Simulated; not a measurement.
# Bands of 1T-SnS₂ 3 layers along high-symmetry lines

1T-SnS₂ 3 layers; a = 3.668 Å in the plane. The bands below were taken from a PBE calculation by the program (a plane-wave cutoff of 420 eV and 18 × 18 × 1 k-points). Zero is the top of the valence band.

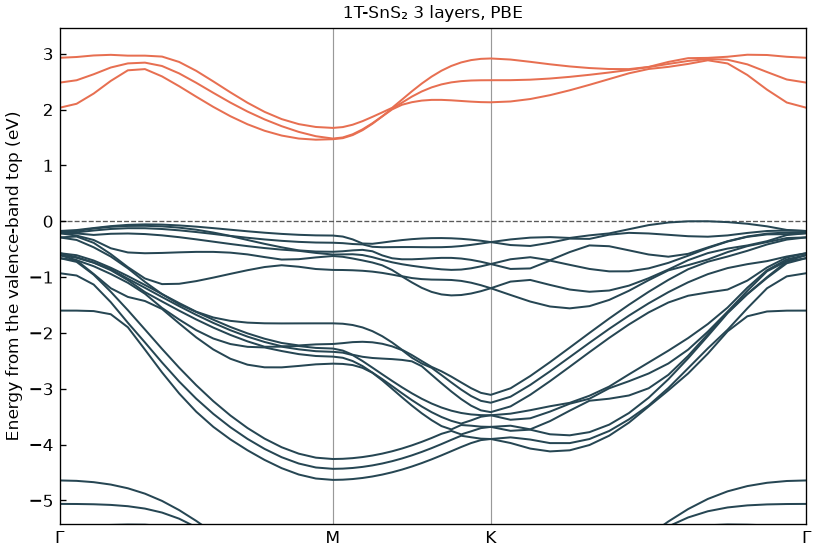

## Questions

1. Where on the path is the highest filled state?
2. Where does the lowest empty state lie?
3. Is the gap on this path direct, and how large is it?

## Answers

1. Between Γ and K (about 31 % of the way from Γ).
2. Between M and Γ (about 6 % of the way from M).
3. Indirect, 1.46 eV; the smallest vertical gap is 1.71 eV.

PBE as a rule gives too small a gap, so the measured one is probably larger. Spin–orbit coupling is left out.

Measured cost: 42 s on 4 threads of Arm Neoverse V2, shared host (SCF, bands and DOS, PBE-D3(BJ), SnS2, 9 atoms, k-mesh 18×18×1, cutoff 420 eV).
